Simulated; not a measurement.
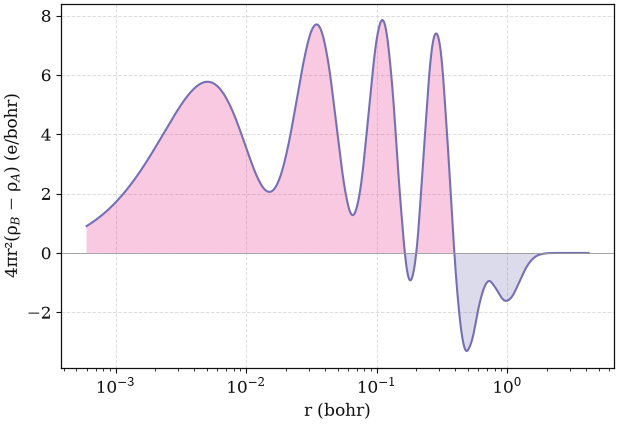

Two nuclei with the same 68 electrons, [Xe] 4f14, were computed: Po¹⁶⁺; Rn¹⁸⁺. All numbers are computed, not measured: scalar-relativistic Kohn-Sham, LB94 model potential, spin-unpolarised, spherical densities, finite nucleus (the in-house radial solver).

The plot shows the radial density of run B less that of run A; on the logarithmic r axis, areas aren't charges.

### Assign A and B and describe the change of the density.

A is Po¹⁶⁺; B is Rn¹⁸⁺. B holds 1.6 electrons more than A where the difference is positive (most at r = 0.11 bohr) and 1.6 electrons fewer where it is negative (most at r = 0.49 bohr), with no net change. The larger nuclear charge draws every shell in.

Of two timed runs behind this, the shorter took 3.6 s of wall time and the longer 4 s, on one thread (processor not recorded).
